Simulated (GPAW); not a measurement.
# Work function of 2H-VSe2 monolayer at several levels, part 2 of 3

Aim: the work function of both faces of 2H-VSe2 monolayer, and its spread over functionals and bases.

GPAW 26.7.0; GPAW, PAW setups; layer in a repeated cell with vacuum, relaxation of atoms and in-plane cell (the session's first sound run).

So far, upper work function (eV): step 3 (the slab's potential) 5.45.

### Step 4. Self-consistent run: xc = "revPBE"

Level of this step: GPAW, PAW setups; slab in vacuum (GPAW).

The same geometry under revPBE, to see how far the functional moves the levels against the vacuum.

Contents of run.py:

```python
import json
import numpy as np
from ase import Atoms
from gpaw import GPAW, PW

slab = Atoms(
    ['Se', 'V', 'Se'],
    positions=[
        [-0.00000, 1.93042, 8.00000],
        [-0.00000, 0.00000, 9.60145],
        [-0.00000, 1.93042, 11.20290]],
    cell=[[3.34357, 0.0, 0.0], [-1.67179, 2.89561, 0.0], [0.0, 0.0, 19.2029]],
    pbc=[True, True, False],
    magmoms=[0.0, 1.0, 0.0])

slab.calc = GPAW(mode=PW(400), xc='revPBE', kpts={'size': (12, 12, 1), 'gamma': True},
                 occupations={'name': 'fermi-dirac', 'width': 0.05}, nbands='160%',
                 convergence={'density': 1e-05}, maxiter=200,
                 poissonsolver={'dipolelayer': 'xy'},
                 symmetry={'tolerance': 1e-3}, txt='slab.txt')
result = {}
energy = slab.get_potential_energy()
fermi = slab.calc.get_fermi_level()
v = slab.calc.get_electrostatic_potential().mean((0, 1)) - fermi
n = slab.calc.get_pseudo_density().mean((0, 1))
L = slab.cell[2, 2]
z = np.arange(len(v)) * L / len(v)
low, high = slab.positions[:, 2].min(), slab.positions[:, 2].max()
below, above = np.interp([low - 5.8, high + 5.8], z, v)
slopes = [np.interp(x, z, np.gradient(v, z)) for x in (low - 5.8, high + 5.8)]
eps = np.array([[slab.calc.get_eigenvalues(k, s) for k in range(len(slab.calc.get_ibz_k_points()))]
                for s in range(slab.calc.get_number_of_spins())]) - fermi
top, bottom = eps[eps < 0].max(), eps[eps > 0].min()
dipole = slab.get_dipole_moment()[2]
print(f'energy {energy:.4f} eV, Fermi level {fermi:.4f} eV, dipole {dipole:.5f} e A')
print(f'potential 5.8 A off the faces, from the Fermi level: lower {below:.4f} eV, upper {above:.4f} eV')
print(f'slope of the potential there: lower {slopes[0]:.5f}, upper {slopes[1]:.5f} eV/A')
print(f'nearest levels on the mesh: {top:.4f} and {bottom:.4f} eV')
print('magnetic moment', round(slab.get_magnetic_moment(), 3))
result.update(energy=energy, fermi=fermi, dipole=dipole, below=below, above=above, slopes=slopes, edges=[top, bottom],
              z=z.tolist(), v=v.tolist(), n=n.tolist(), positions=slab.positions.tolist(),
              forces=slab.get_forces(apply_constraint=False).tolist(), moments=slab.get_magnetic_moments().tolist())
json.dump(result, open('result.json', 'w'))
```

On the command line:

```
> OMP_NUM_THREADS=1 OPENBLAS_NUM_THREADS=1 python run.py
```

What it wrote:

```text
energy -16.6648 eV, Fermi level -1.4260 eV, dipole 0.00015 e A
potential 5.8 A off the faces, from the Fermi level: lower 5.3378 eV, upper 5.3378 eV
slope of the potential there: lower -0.00002, upper 0.00002 eV/A
nearest levels on the mesh: -0.1382 and 0.1706 eV
magnetic moment 0.995
```

It took 44 s on 1 thread of Arm Neoverse V2, shared host; peak memory 0.26 GiB.

This step gave:

```yaml
dipole_along_the_normal: 1.45e-4 e·Å
levels_nearest_the_fermi_level_on_the_mesh: -0.1382, 0.1706 eV from the Fermi level
upper_work_function: 5.338 eV
lower_work_function: 5.338 eV
site_moments: -0.05609, 0.9768, -0.05609 μB
sum_of_the_site_moments: 0.8646 μB
```

The electrostatic potential energy of an electron (without an applied field's), less the Fermi level, planar mean by z:

```
z (Å)  electrostatic potential energy of an electron (without an applied field's), less the Fermi level, planar mean (eV)
    0                                                                                                                5.34
    1                                                                                                                5.34
    2                                                                                                                5.34
    3                                                                                                                5.34
    4                                                                                                                5.34
    5                                                                                                                5.33
    6                                                                                                                5.20
    7                                                                                                                2.65
    8                                                                                                               -19.7
    9                                                                                                               -5.22
   10                                                                                                               -8.20
   11                                                                                                               -16.3
   12                                                                                                               0.456
   13                                                                                                                5.09
   14                                                                                                                5.32
   15                                                                                                                5.34
   16                                                                                                                5.34
   17                                                                                                                5.34
   18                                                                                                                5.34
   19                                                                                                                5.34
```

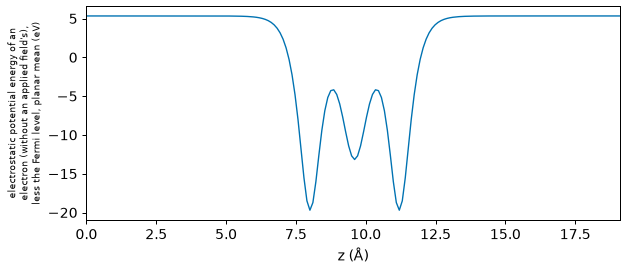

Electrostatic potential energy of an electron (without an applied field's), less the Fermi level, planar mean against z.

The pseudo valence density, planar mean oscillates, so the rows of the table below give means over windows of 2 Å about each position, cut where the curve ends. Its maxima inside the range that stand out by 2 % of the span (Å: e/Å³): 7.7: 0.364, 8.5: 0.433, 9.6: 1.55, 10.7: 0.433, 11.5: 0.364. Its minima: 7.9: 0.234, 8.7: 0.388, 10.5: 0.388, 11.3: 0.234.

The pseudo valence density, planar mean by z; means over each step:

```
z (Å)  pseudo valence density, planar mean (e/Å³)
    4                                      6.4e-5
    6                                      0.0230
    8                                       0.327
   10                                       0.752
   12                                       0.186
   14                                     0.00209
   16                                      6.5e-6
```

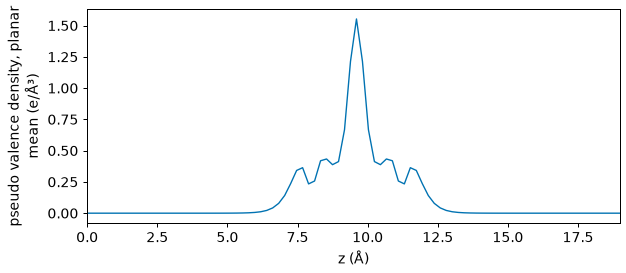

Pseudo valence density, planar mean against z.

Force by atom:

```
atom  x (eV/Å)  y (eV/Å)  z (eV/Å)   size
 Se1     0.000     0.000    -0.170  0.170
  V2     0.000     0.000     0.000  0.000
 Se3     0.000     0.000     0.170  0.170
```

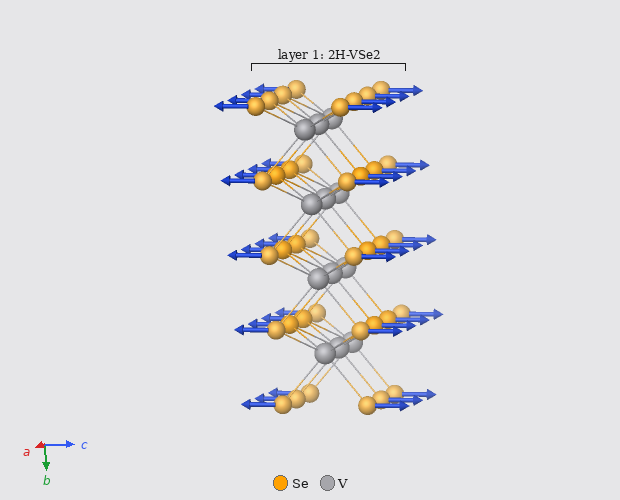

Force as arrows, the longest 0.170 eV/Å. 2×3×1 cells are drawn. Some periodic images of atoms are drawn too.

The upper face's work function is 5.338 eV, against 5.451 eV in the first plane-wave PBE run at this geometry.

### Step 5. Self-consistent run: xc = "vdW-DF2"

The same geometry under vdW-DF2, to see how far the functional moves the levels against the vacuum (the van der Waals functionals take revPBE setups).

run.py: that of step 4 with these lines changed.

```diff
@@ -15,3 +15,3 @@
 
-slab.calc = GPAW(mode=PW(400), xc='revPBE', kpts={'size': (12, 12, 1), 'gamma': True},
+slab.calc = GPAW(mode=PW(400), xc='vdW-DF2', kpts={'size': (12, 12, 1), 'gamma': True},
                  occupations={'name': 'fermi-dirac', 'width': 0.05}, nbands='160%',
```

What it wrote:

```text
energy -192.2628 eV, Fermi level -1.7003 eV, dipole 0.00015 e A
potential 5.8 A off the faces, from the Fermi level: lower 5.7405 eV, upper 5.7405 eV
slope of the potential there: lower -0.00009, upper 0.00009 eV/A
nearest levels on the mesh: -0.1653 and 0.1926 eV
magnetic moment 0.996
```

Elapsed: 51 s, on 1 thread; peak memory 0.38 GiB.

Numbers from this step:

| Quantity | Value |
| --- | --- |
| dipole along the normal | 1.46e-4 e·Å |
| levels nearest the Fermi level on the mesh | -0.1653, 0.1926 eV from the Fermi level |
| upper work function | 5.740 eV |
| lower work function | 5.740 eV |
| site moments | -0.04288, 0.9477, -0.04288 μB |
| sum of the site moments | 0.8620 μB |

Table of electrostatic potential energy of an electron (without an applied field's), less the Fermi level, planar mean by z:

```
z (Å)  electrostatic potential energy of an electron (without an applied field's), less the Fermi level, planar mean (eV)
    0                                                                                                                5.74
    1                                                                                                                5.74
    2                                                                                                                5.74
    3                                                                                                                5.74
    4                                                                                                                5.74
    5                                                                                                                5.73
    6                                                                                                                5.57
    7                                                                                                                2.81
    8                                                                                                               -19.7
    9                                                                                                               -5.31
   10                                                                                                               -8.28
   11                                                                                                               -16.4
   12                                                                                                               0.563
   13                                                                                                                5.43
   14                                                                                                                5.72
   15                                                                                                                5.74
   16                                                                                                                5.74
   17                                                                                                                5.74
   18                                                                                                                5.74
   19                                                                                                                5.74
```

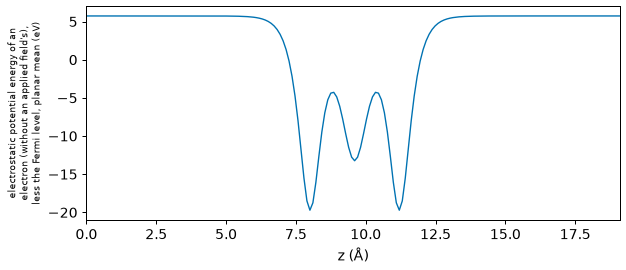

Electrostatic potential energy of an electron (without an applied field's), less the Fermi level, planar mean against z.

The upper face's work function is 5.740 eV, against 5.451 eV in the first plane-wave PBE run at this geometry.

### Step 6. OptPBE vdW: xc = "optPBE-vdW"

The same geometry under optPBE-vdW, to see how far the functional moves the levels against the vacuum (the van der Waals functionals take revPBE setups).

run.py: that of step 5 with these lines changed.

```diff
@@ -15,3 +15,3 @@
 
-slab.calc = GPAW(mode=PW(400), xc='vdW-DF2', kpts={'size': (12, 12, 1), 'gamma': True},
+slab.calc = GPAW(mode=PW(400), xc='optPBE-vdW', kpts={'size': (12, 12, 1), 'gamma': True},
                  occupations={'name': 'fermi-dirac', 'width': 0.05}, nbands='160%',
```

What it wrote:

```text
energy -49.1826 eV, Fermi level -1.6701 eV, dipole 0.00015 e A
potential 5.8 A off the faces, from the Fermi level: lower 5.6467 eV, upper 5.6467 eV
slope of the potential there: lower -0.00002, upper 0.00002 eV/A
nearest levels on the mesh: -0.1315 and 0.1502 eV
magnetic moment 0.992
```

Run time: 51 s. Hardware: 1 thread; peak memory 0.39 GiB.

Numbers from this step:

- levels nearest the Fermi level on the mesh: -0.1315, 0.1502 eV from the Fermi level
- upper work function: 5.647 eV
- lower work function: 5.647 eV
- site moments: -0.05021, 0.9620, -0.05021 μB
- sum of the site moments: 0.8616 μB

The electrostatic potential energy of an electron (without an applied field's), less the Fermi level, planar mean by z:

```
z (Å)  electrostatic potential energy of an electron (without an applied field's), less the Fermi level, planar mean (eV)
    0                                                                                                                5.65
    1                                                                                                                5.65
    2                                                                                                                5.65
    3                                                                                                                5.65
    4                                                                                                                5.65
    5                                                                                                                5.64
    6                                                                                                                5.48
    7                                                                                                                2.82
    8                                                                                                               -19.6
    9                                                                                                               -5.14
   10                                                                                                               -8.10
   11                                                                                                               -16.2
   12                                                                                                               0.600
   13                                                                                                                5.36
   14                                                                                                                5.63
   15                                                                                                                5.65
   16                                                                                                                5.65
   17                                                                                                                5.65
   18                                                                                                                5.65
   19                                                                                                                5.65
```

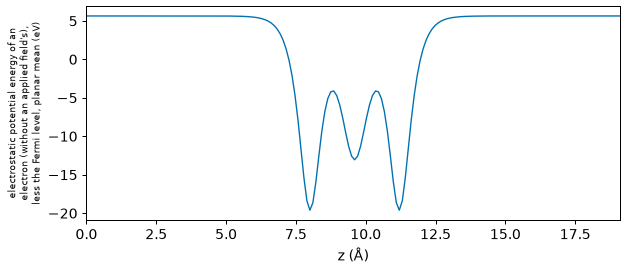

Electrostatic potential energy of an electron (without an applied field's), less the Fermi level, planar mean, plotted against z.

The upper face's work function is 5.647 eV, against 5.451 eV in the first plane-wave PBE run at this geometry.

### Step 7. Self-consistent run: xc = "RPBE"

The same geometry under RPBE, to see how far the functional moves the levels against the vacuum.

run.py: that of step 6 with these lines changed.

```diff
@@ -15,3 +15,3 @@
 
-slab.calc = GPAW(mode=PW(400), xc='optPBE-vdW', kpts={'size': (12, 12, 1), 'gamma': True},
+slab.calc = GPAW(mode=PW(400), xc='RPBE', kpts={'size': (12, 12, 1), 'gamma': True},
                  occupations={'name': 'fermi-dirac', 'width': 0.05}, nbands='160%',
```

What it wrote:

```text
energy -16.5061 eV, Fermi level -1.4121 eV, dipole 0.00015 e A
potential 5.8 A off the faces, from the Fermi level: lower 5.3328 eV, upper 5.3328 eV
slope of the potential there: lower -0.00002, upper 0.00002 eV/A
nearest levels on the mesh: -0.1473 and 0.1809 eV
magnetic moment 0.996
```

It took 45 s on 1 thread; peak memory 0.26 GiB.

This step gave:

* dipole along the normal: 1.45e-4 e·Å
* levels nearest the Fermi level on the mesh: -0.1473, 0.1809 eV from the Fermi level
* upper work function: 5.333 eV
* lower work function: 5.333 eV
* site moments: -0.05808, 0.9832, -0.05808 μB
* sum of the site moments: 0.8671 μB

The electrostatic potential energy of an electron (without an applied field's), less the Fermi level, planar mean by z:

```
z (Å)  electrostatic potential energy of an electron (without an applied field's), less the Fermi level, planar mean (eV)
    0                                                                                                                5.33
    1                                                                                                                5.33
    2                                                                                                                5.33
    3                                                                                                                5.33
    4                                                                                                                5.33
    5                                                                                                                5.32
    6                                                                                                                5.19
    7                                                                                                                2.63
    8                                                                                                               -19.7
    9                                                                                                               -5.26
   10                                                                                                               -8.23
   11                                                                                                               -16.4
   12                                                                                                               0.430
   13                                                                                                                5.08
   14                                                                                                                5.32
   15                                                                                                                5.33
   16                                                                                                                5.33
   17                                                                                                                5.33
   18                                                                                                                5.33
   19                                                                                                                5.33
```

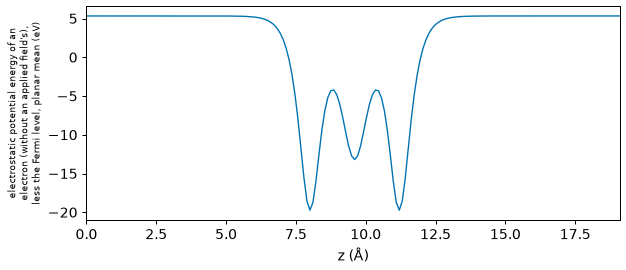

Electrostatic potential energy of an electron (without an applied field's), less the Fermi level, planar mean against z.

The upper face's work function is 5.333 eV, against 5.451 eV in the first plane-wave PBE run at this geometry.

(Part 2 of 3 ends here.)

[Logs are printed without paths, hosts, clocks, repeated set-up lines and the standing remarks that a program may print on its own settings, such as how far it seeks lower states.]

[Hosts, paths, dates, database ids (printed as entryN), source tags and the programs' standing remarks are cut or masked in the printed files.]
